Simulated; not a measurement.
## Single-point calculation, with input and output: HfSiO4

HfSiO4 (P4/mmm, 6 atoms in the cell), computed with DFT, RPBE, plane waves, PAW, no spin polarisation.

The structure was made by a generator, so it may or may not be a known phase. Figures and captions count atoms from 1; the log counts them from 0 in places.

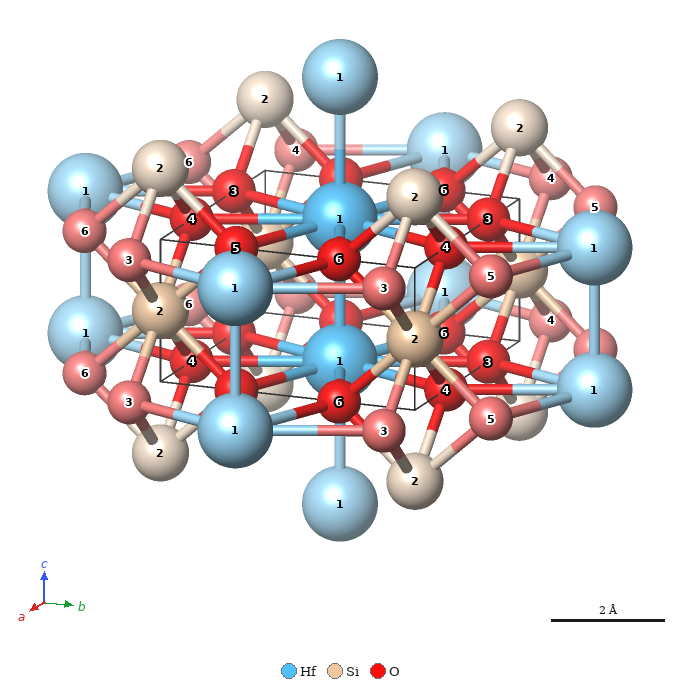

**Figure 1.** The input geometry (ball-and-stick view of the cell of the calculation, seen slightly off an axis; neighbours outside the cell are drawn fainter; atoms are numbered from 1 in the order of the input).

**The input**
```yaml
crystal:
  lattice:
    - [4.8942945465, 0.0, 0.0]
    - [0.0, 4.8942945465, 0.0]
    - [0.0, 0.0, 2.6291803879]
  atoms:
    - { symbol: Hf, position: [0.5, 0.5, 0.0] }
    - { symbol: Si, position: [0.0, 0.0, 0.5] }
    - { symbol: O, position: [0.2983996388, 0.0, 0.0] }
    - { symbol: O, position: [0.7016003612, 0.0, 0.0] }
    - { symbol: O, position: [0.0, 0.2983996388, 0.0] }
    - { symbol: O, position: [0.0, 0.7016003612, 0.0] }
kpoints:
  mp_grid: { grid: [8, 8, 14] }
hamiltonian:
  xc: rpbe
scf:
  occupations: { method: cold, width: 0.025 }
output:
  forces: true
  eigenvalues: true
  stress: true
```

Command:
```bash
dft run input.yaml --threads 1 --pin off --max-ram 2560MiB --backend cpu --events-out ev --progress --plain --runs-dir out
```

**Log**
```
Engine: dft, x86_64-unknown-linux-gnu
Pseudopotentials: kind: paw
Pseudopotential: Hf, paw, valence charge 26, recommended cutoff 420 eV (normal), Hf.paw
Pseudopotential: Si, paw, valence charge 4, recommended cutoff 420 eV (normal), Si.paw
Pseudopotential: O, paw, valence charge 6, recommended cutoff 420 eV (normal), O.paw
Functional definition: RPBE
  parameter kappa = 0.804
  parameter beta = 0.06672455060314922
  exchange = rpbe_x(kappa = kappa, mu = beta*pi^2/3)
  correlation = pbe_c(beta = beta)
Crystal: 6 atoms, lattice volume = 62.980 Å³
Basis set: ecut = 420 eV, 1245 PW (Γ), exchange–correlation on 72×72×36 points (8 copies of the dense FFT grid, shifted against one another)
Bands: 33, of which v1, the nominal top of the filled ones, is band 27 counted from 1 (26 counted from 0)
Symmetry: 16 space group operations
Space group: P4/mmm (ITA 123), of the structure as read, at distance tolerance 4.0e-5 Å
k-points: 120 of 896
Non-local potential: Hf, projectors of the file, l = 0: 3, l = 1: 2, l = 2: 2, l = 3: 3
Non-local potential: Si, projectors of the file, l = 0: 2, l = 1: 2, l = 2: 2
Non-local potential: O, projectors of the file, l = 0: 2, l = 1: 2, l = 2: 1
PAW form: soft (Blöchl's): semilocal exchange-correlation on the pseudo side does not see the compensation charge
PAW frozen core: Hf, regenerated for the run's functional, and the local potential with it (the file was generated under x = pbe(κ = 0.804, μ = 0.2195149727645171), c = pbe(β = 0.06672455060314922))
PAW frozen core: Si, regenerated for the run's functional, and the local potential with it (the file was generated under x = pbe(κ = 0.804, μ = 0.2195149727645171), c = pbe(β = 0.06672455060314922))
PAW frozen core: O, regenerated for the run's functional, and the local potential with it (the file was generated under x = pbe(κ = 0.804, μ = 0.2195149727645171), c = pbe(β = 0.06672455060314922))
PAW one-centre angular grid: Hf, 590 points (default); XC on 64 Gauss nodes
PAW one-centre angular grid: Si, 110 points (default); XC on 64 Gauss nodes
PAW one-centre angular grid: O, 110 points (default); XC on 64 Gauss nodes
Initial density: superposition of atomic densities (neutral atoms: chi_scale 0, normalization atom), corrected by the library's trained network
Initial wavefunctions: pseudopotential atomic-orbital guess
Functional: x = rpbe, c = pbe(β = 0.06672455060314922)
SCF iter   1: F=—  HF=-18642.488952 eV  |F-HF|=—  |Δ(HF+E_count)|=         —  Δρ=2.26e-2  dr2=6.73e-1  ethr=1.77e-3  ⟨swp⟩=6.2  Hψ=15990  notcnv=0  defer=1
preconditioner: auto → Kerker (q_TF=auto, 2.659 Å⁻¹)  [metal: Δε(μ)=0.006 eV  Ē_g=14.857 eV  σ=0.025 eV  W_gap=0.15  n_scr=14 (ndim 8)  ℏωp=33.7 eV  f_vac=0.000  D(μ)=4.02/eV (n_scr^D=38)]
SCF iter   2: F=—  HF=-18642.441474 eV  |F-HF|=—  |Δ(HF+E_count)|=   4.75e-2  S|Δr|=    0.00e0  Δρ=7.77e-3  dr2=5.36e-2  ethr=1.25e-3  ⟨swp⟩=1.0  Hψ=4920  notcnv=0  defer=8
SCF iter   3: F=—  HF=-18642.438613 eV  |F-HF|=—  |Δ(HF+E_count)|=   2.86e-3  S|Δr|=    0.00e0  Δρ=3.88e-3  dr2=1.13e-2  ethr=9.92e-5  ⟨swp⟩=2.0  Hψ=4082  notcnv=0  defer=171
SCF iter   4: F=—  HF=-18642.439581 eV  |F-HF|=—  |Δ(HF+E_count)|=   9.69e-4  S|Δr|=    0.00e0  Δρ=1.72e-3  dr2=9.32e-4  ethr=2.09e-5  ⟨swp⟩=2.1  Hψ=7572  notcnv=0  defer=171
SCF iter   5: F=—  HF=-18642.438164 eV  |F-HF|=—  |Δ(HF+E_count)|=   1.42e-3  S|Δr|=    0.00e0  Δρ=5.97e-4  dr2=1.11e-4  ethr=1.73e-6  ⟨swp⟩=2.9  Hψ=7190  notcnv=0  defer=171
SCF iter   6: F=—  HF=-18642.438176 eV  |F-HF|=—  |Δ(HF+E_count)|=   1.24e-5  S|Δr|=    0.00e0  Δρ=1.65e-4  dr2=4.32e-5  ethr=2.06e-7  ⟨swp⟩=2.0  Hψ=6879  notcnv=0  defer=171
SCF iter   7: F=—  HF=-18642.437581 eV  |F-HF|=—  |Δ(HF+E_count)|=   5.96e-4  S|Δr|=    0.00e0  Δρ=6.33e-5  dr2=3.65e-6  ethr=8.00e-8  ⟨swp⟩=2.2  Hψ=6329  notcnv=0  defer=171
SCF iter   8: F=—  HF=-18642.437581 eV  |F-HF|=—  |Δ(HF+E_count)|=   2.05e-7  S|Δr|=    0.00e0  Δρ=1.29e-5  dr2=2.15e-7  ethr=6.75e-9  ⟨swp⟩=2.8  Hψ=6907  notcnv=0  defer=171
SCF iter   9: F=-18642.437581 eV  HF=-18642.437581 eV  |F-HF|=2.99e-9  |Δ(HF+E_count)|=   1.98e-8  S|Δr|=    0.00e0  Δρ=3.58e-6  dr2=6.98e-9  ethr=1.85e-10  ⟨swp⟩=8.7  Hψ=16519  notcnv=0
SCF 1 converged in 9 iterations: F = -18642.437581 eV  dr2 = 6.98e-9
  greatest PAW one-centre occupation: 0.999 electrons in one spin orbital (limit 2), on the Hf atom at site 0 (counted from 0), in its partial waves of l = 3
```

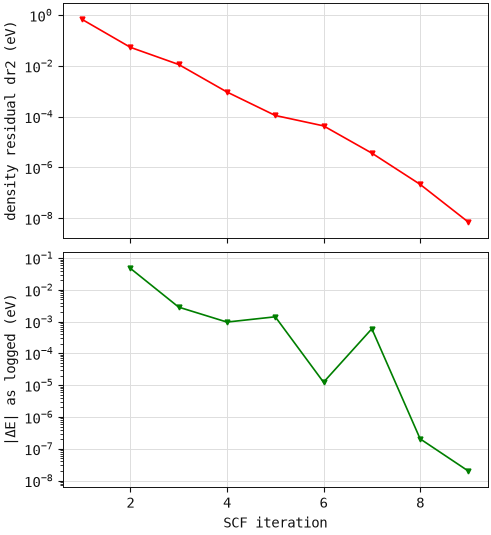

**Figure 2.** Convergence of the self-consistent field: density residual dr2 and size of the energy change against the SCF iteration. The residual falls at every step.

```
SCF converged after 9 iterations
Stability not checked: this state was not tested for a lower state beside it, because cold or Methfessel-Paxton smearing, or corrected tetrahedra, fill the levels in a way that the test cannot read (fill_not_monotonic; see scf.lower_state_search)
Free energy (F): -18642.437581 eV
Harris-Foulkes:  -18642.437581 eV  (|F-HF|=2.99e-9)
Internal energy: -18642.437455 eV  (E = F + TS)
E sigma→0 (E₀):  -18642.437539 eV
Entropy (-TS):   -0.000126 eV (-0.021 meV/atom)
Fermi energy:    13.025054 eV
--- Per-component energies (eV) ---
  E_band       = -32.025821
  E_kinetic    = 1169.242609
  E_local      = -7196.077386  (includes V_loc(G=0)·N_el)
  E_nonlocal   = -1036.753726
  E_hartree    = 3216.337398
  E_xc         = -651.846316
  E_vxc        = -690.166915  (∫ρ·V_xc dr)
  E_paw        = -8088.000318  (= ΣΔE_a)
  E_vpaw       = 1289.044027  (= ΣTr[D̂ρ^β])
  E_aug_tail   = 0.009356  (compensation charges beyond the density's cutoff)
  E_ewald      = -6055.055507
  E_core_change = -0.293565  (= ΣΔE_core)
  E_smearing   = -0.000126  (= −TS)
  E_closure    = 0.000000  (closes the sum)
  Σ components = -18642.437581   (vs F -18642.437581, Δ=0.00e0)
--- Forces (eV/Å), atoms counted from 1 ---
  atom   1  Hf     0.00000000     0.00000000     0.00000000
  atom   2  Si    -0.00000000     0.00000000     0.00000000
  atom   3  O      0.07434725     0.00000000     0.00000000
  atom   4  O     -0.07434725     0.00000000     0.00000000
  atom   5  O      0.00000000     0.07434725     0.00000000
  atom   6  O      0.00000000    -0.07434725     0.00000000
  max |Σ_I F_I| component: 2.78e-17 eV/Å
--- Stress (GPa, compression-positive) ---
        4.587438       0.000000       0.000000
        0.000000       4.587438       0.000000
        0.000000       0.000000       3.812002
  P = ⅓ Tr σ = 4.3290 GPa (43.290 kbar)
--- Band table (eV; the first three rows and the last of 120) ---
  k-point 0: bands = ["-49.6115", "-18.2589", "-18.2589", "-17.1716", "-9.0461", "-5.4684", "-5.4684", "-5.1700", "0.4462", "0.4462", "0.5095", "0.5095", "0.5350", "0.5362", "0.6093", "3.0088", "6.7741", "8.4976", "8.4976", "9.0879", "9.6037", "9.7755", "11.1803", "11.1803", "11.5774", "12.0802", "12.0802", "13.2847", "14.9166", "16.3111", "16.9283", "17.2224", "18.8180"]
  k-point 1: bands = ["-49.6024", "-18.2466", "-18.2466", "-17.2846", "-8.9945", "-5.4309", "-5.4309", "-5.1361", "0.4519", "0.4519", "0.5098", "0.5098", "0.5329", "0.5342", "0.5956", "3.0570", "6.8216", "8.5210", "8.5210", "8.5697", "9.6336", "10.2287", "10.9269", "10.9269", "11.3789", "12.1125", "12.1125", "13.2966", "15.1815", "16.3643", "16.9685", "17.3352", "17.9541"]
  k-point 2: bands = ["-49.5766", "-18.2122", "-18.2122", "-17.5929", "-8.8459", "-5.3231", "-5.3231", "-5.0394", "0.4682", "0.4682", "0.5105", "0.5105", "0.5271", "0.5284", "0.5612", "3.1932", "6.9580", "7.5057", "8.5783", "8.5783", "9.7188", "10.2960", "10.2960", "10.8522", "11.3221", "12.1822", "12.1822", "13.3307", "15.7370", "16.5114", "16.5644", "16.5644", "17.0844"]
  k-point 119: bands = ["-49.4232", "-19.2024", "-18.0144", "-18.0144", "-6.9998", "-5.8407", "-5.8407", "-2.5359", "0.4236", "0.4904", "0.4961", "0.5058", "0.5058", "0.5804", "0.5804", "3.7266", "5.9260", "5.9260", "6.7953", "7.2329", "7.2329", "8.1370", "9.7198", "11.1881", "11.6812", "11.6812", "12.7471", "12.7471", "14.7162", "16.7346", "17.0190", "18.2089", "18.6445"]
```

**Results in brief**

- outcome: converged
- space group (tolerance 0.01 Å): P4/mmm (123)
- electrons treated: 54
- free energy: −18642.4376 eV
- Fermi energy: 13.025 eV
- gap on the k-point mesh: none (metallic)
- pressure: 4.33 GPa
- largest force (length of the vector): 0.074 eV/Å
- hardware: 1 thread of AMD EPYC (Zen 3), 64 GiB of memory available, shared host
- wall time: 15 s
- peak memory: 0.53 GiB

**Notes**

Settings chosen away from the usual ones: hamiltonian.xc set to rpbe (from pbe); scf.occupations.method set to cold (from gaussian); scf.occupations.width set to 0.025 (from 0.1); basis.ecutwfc removed. Spin–orbit coupling is left out, which matters for Hf.
